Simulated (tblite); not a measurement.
**Frequency calculation, with input and output: C2H4O2Si**

- system: C2H4O2Si, SMILES O=C=C(O)[SiH3]
- method: GFN2-xTB, R-SCC (tblite 0.8.0)

The geometry was optimised with GFN2-xTB.

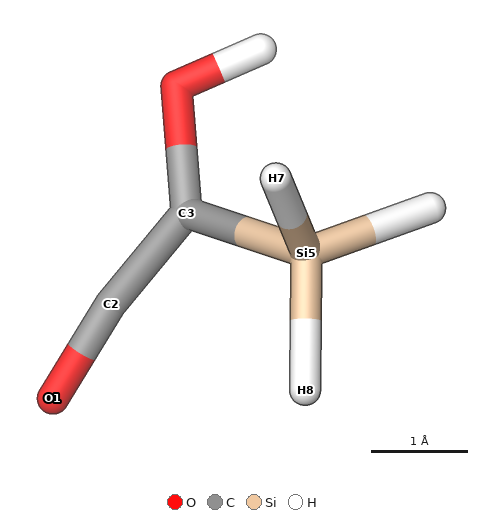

*The input geometry (stick view, seen at a tilt; atoms are numbered from 1 in the order of the input).*

## The input (xtb_job.py)
```python
import json
import numpy as np
from tblite.interface import Calculator
from tblite.interface import symbols_to_numbers
from ase.data import atomic_masses

symbols = list(map(str, np.loadtxt("geom.xyz", skiprows=2, usecols=0, dtype=str, ndmin=1)))
numbers = np.array(symbols_to_numbers(symbols))
positions = np.loadtxt("geom.xyz", skiprows=2, usecols=(1, 2, 3), ndmin=2) / 0.529177210903

calculator = Calculator("GFN2-xTB", numbers, positions, charge=0, uhf=0)
calculator.set("verbosity", 0)
calculator.set("accuracy", 0.01)
sp = calculator.singlepoint()
h = 0.005  # bohr
n = positions.size
H, D = np.zeros((n, n)), np.zeros((n, 3))
for a in range(n):
    g, d = [], []
    for sign in (1, -1):
        x = positions.ravel().copy()
        x[a] += sign * h
        calculator.update(x.reshape(-1, 3))
        y = calculator.singlepoint()
        g.append(y.get('gradient').ravel())
        d.append(y.get('dipole'))
    H[a], D[a] = (g[0] - g[1]) / (2 * h), (d[0] - d[1]) / (2 * h)
mass = np.repeat(atomic_masses[numbers], 3)
H = (H + H.T) / 2 / np.sqrt(np.outer(mass, mass))
# project out translations and rotations
com = positions - atomic_masses[numbers] @ positions / atomic_masses[numbers].sum()
T = [np.tile(v, len(numbers)) for v in np.eye(3)] + [np.cross(com, v).ravel() for v in np.eye(3)]
U, sv, _ = np.linalg.svd((np.array(T) * np.sqrt(mass)).T)
Q = U[:, (sv > 1e-3 * sv.max()).sum():]
w, V = np.linalg.eigh(Q.T @ H @ Q)
freq = np.sign(w) * np.sqrt(np.abs(w)) * 5140.487
inten = (((Q @ V).T / np.sqrt(mass)) @ D) ** 2
inten = inten.sum(axis=1) * 974.88
print(f"E = {sp.get('energy'):.8f} Eh, max gradient {np.abs(sp.get('gradient')).max():.2e} Eh/bohr")
print("mode   frequency/cm^-1   IR/(km/mol)")
for i, (v, s) in enumerate(zip(freq, inten), 1):
    print(f"{i:4d} {v:14.2f} {s:14.3f}")
zpe = freq[freq > 0].sum() / 2 / 219474.63
print(f"imaginary modes: {(freq < -10).sum()}, zero-point energy {zpe:.6f} Eh = {zpe * 2625.4996:.4f} kJ/mol")
out = {k: np.asarray(sp.get(k)).tolist() for k in ("energy", "gradient", "charges", "dipole", "orbital-energies", "orbital-occupations")}
out.update(symbols=symbols, positions=(positions * 0.529177210903).tolist(), frequencies=freq.tolist(), intensities=inten.tolist(), zpe=zpe)
json.dump(out, open("results.json", "w"))
```

## File geom.xyz
```
9
start geometry
O      1.426866    -1.905945    -1.438246
C      1.073957    -0.863488    -1.043886
C      0.539010     0.167762    -0.472084
O      0.835221     1.493364    -0.773109
Si    -0.901075    -0.193314     0.703893
H      0.721009     2.022178     0.023116
H     -2.130607     0.365584     0.137531
H     -0.987579    -1.628794     0.926989
H     -0.576782     0.542654     1.935805
```

Machine: 1 thread of Intel Xeon @ 2.50GHz (Skylake/Cascade Lake), 189 GiB of memory available, shared host.

Launched with:
```bash
python xtb_job.py
```

## Output
```
E = -16.12815367 Eh, max gradient 2.50e-05 Eh/bohr
mode   frequency/cm^-1   IR/(km/mol)
   1          92.70          1.332
   2         132.56          6.996
   3         148.11        112.310
   4         245.50          8.935
   5         263.12          8.899
   6         371.35         17.266
   7         523.24         25.320
   8         538.92         50.262
   9         557.34         55.799
  10         651.23         16.439
  11         742.72        184.924
  12         780.41        296.131
  13         806.19        342.768
  14        1072.22         96.263
  15        1205.87        282.167
  16        1399.21         28.884
  17        2201.71        386.912
  18        2240.43       1145.246
  19        2262.24        151.046
  20        2341.01        291.861
  21        3540.39         19.334
imaginary modes: 0, zero-point energy 0.050385 Eh = 132.2859 kJ/mol
```

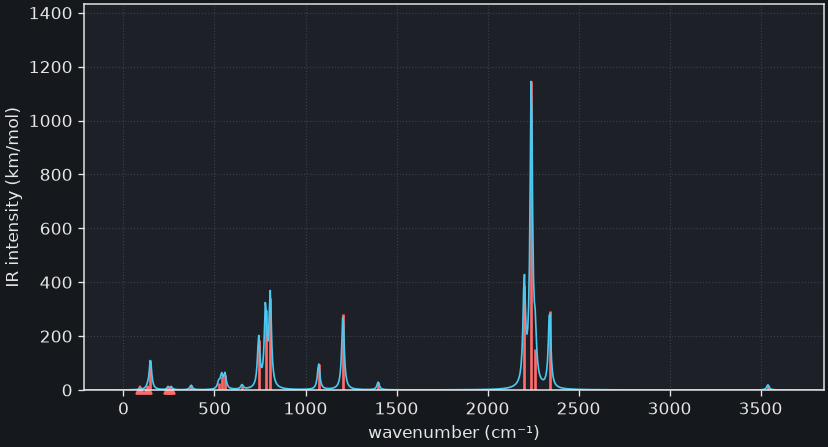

*Harmonic infrared spectrum, unscaled: sticks (degenerate modes added up, dark ones marked on the axis) with a Lorentzian envelope of 16 cm⁻¹ full width, scaled to the tallest stick.*

21 modes from 93 to 3540 cm⁻¹, none imaginary. The strongest line is at 2240 cm⁻¹ (1145 km/mol).

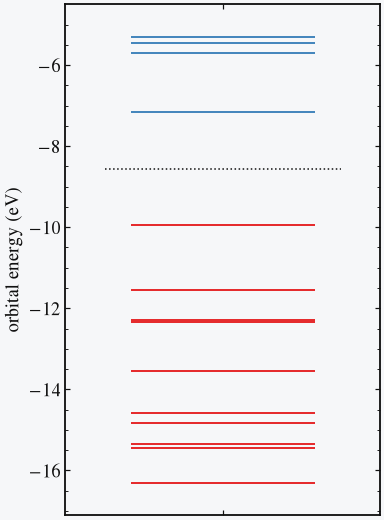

*Orbital energies near the frontier; the dotted line parts filled from empty levels, and levels within 0.02 eV of each other stand side by side.*

Highest filled −9.96 eV, lowest empty −7.16 eV, 2.80 eV apart.

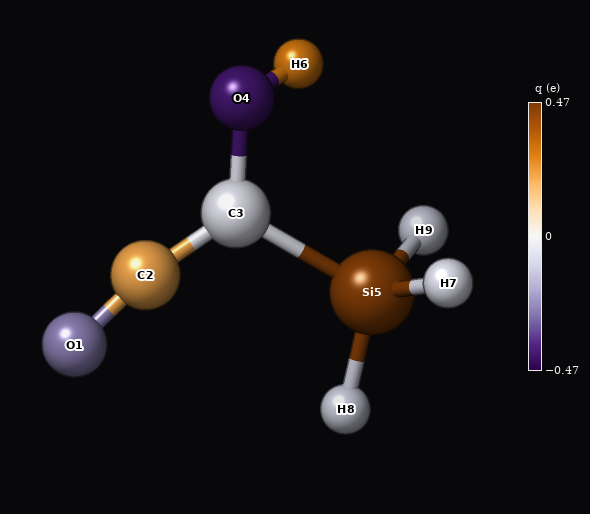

*Mulliken charges, as the colour of each atom (ball-and-stick view, seen at a tilt; atoms are numbered from 1 in the order of the input).*

By element: O −0.41 to −0.25, C −0.05 to +0.21, Si +0.45 and H −0.09 to +0.29 e.

## Key numbers

- outcome: converged
- total energy: −16.128154 hartree
- basis functions: 29
- largest force: 0.002 eV/Å
- HOMO: −9.96 eV
- LUMO: −7.16 eV
- zero-point energy: 0.050385 hartree
- dipole moment: 3.52 D
- wavenumbers, lowest and highest: 93 and 3540 cm⁻¹
- wall time: 1.6 s
- peak memory: 0.066 GiB
